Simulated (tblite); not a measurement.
**Frequency calculation, with input and output: C$_{3}$H$_{4}$N$_{2}$Si**

C$_{3}$H$_{4}$N$_{2}$Si, computed with GFN2-xTB harmonic vibrations, gas phase (tblite 0.8.0).

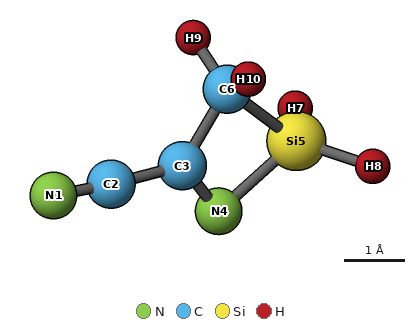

The structure (ball-and-stick view, seen at a tilt; atoms are numbered from 1 in the order of the input). Bond lengths as drawn: C–C 1.41 to 1.50 Å, C–H 1.09 Å, C–N 1.15 to 1.29 Å, C–Si 1.93 Å, H–Si 1.45 Å and N–Si 1.79 Å.

## Input
```
{"job": {"kind": "ir", "xc": "GFN2-xTB", "basis": "xTB"}, "charge": 0, "multiplicity": 1}
N      3.224656     0.203306    -0.428761
C      2.092923     0.045426    -0.328709
C      0.702000    -0.103961    -0.133081
N     -0.100029    -0.735645    -0.915184
Si    -1.531933    -0.393697     0.100702
C     -0.063721     0.457089     1.029362
H     -2.073217    -1.577231     0.744276
H     -2.478596     0.509337    -0.528658
H      0.261827     0.056646     1.987341
H     -0.025026     1.543384     1.078950
```

The first line tells a small driver script what to run in tblite; the rest is the geometry in Å.

Machine: 1 CPU thread, shared host.

Command:
```bash
OMP_NUM_THREADS=1 python <driver script> task.json out
```

## What the program printed
```
mode    cm-1     km/mol
  1      99.9      0.42
  2     147.6      3.49
  3     264.8      6.09
  4     438.8      4.57
  5     456.9     11.23
  6     506.4     42.97
  7     532.0      6.25
  8     547.0     28.39
  9     601.7    134.37
 10     658.0     40.85
 11     727.6    100.60
 12     738.6    169.87
 13     794.8    151.34
 14     913.2     31.08
 15    1009.5      0.29
 16    1099.1     14.57
 17    1225.3     37.19
 18    1422.1     17.74
 19    1588.0     70.28
 20    2358.1     74.70
 21    2364.5    400.08
 22    2365.3    188.89
 23    2995.1     22.45
 24    3003.8     11.24
```

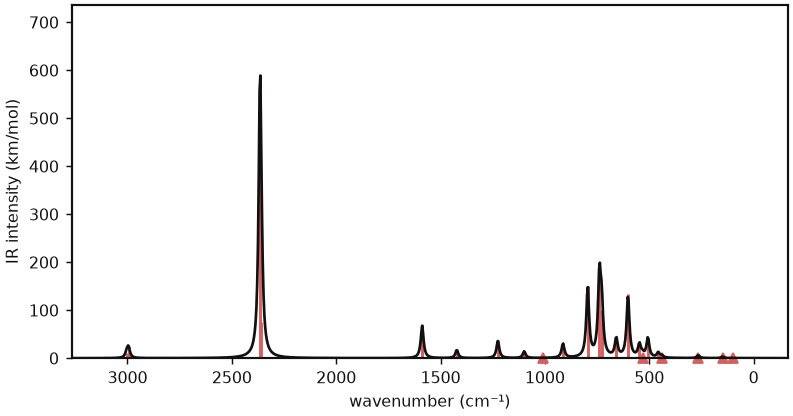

Harmonic infrared spectrum, unscaled: sticks (degenerate modes added up, dark ones marked on the axis) with a Lorentzian envelope of 16 cm⁻¹ full width, scaled to the tallest stick. 24 modes from 100 to 3004 cm⁻¹, none imaginary. The strongest line is at 2365 cm⁻¹ (589 km/mol).

## Key numbers

```csv
quantity,value
outcome,converged
total energy,−433.9185 eV
zero-point energy,38.3960 kcal/mol
peak memory,0.18 GiB
```

The GFN2-xTB harmonic vibrations run behind this (10 atoms in its input) took 0.36 s of wall time on one thread of Arm Neoverse N1. The machine was shared with other jobs, which can slow a run.
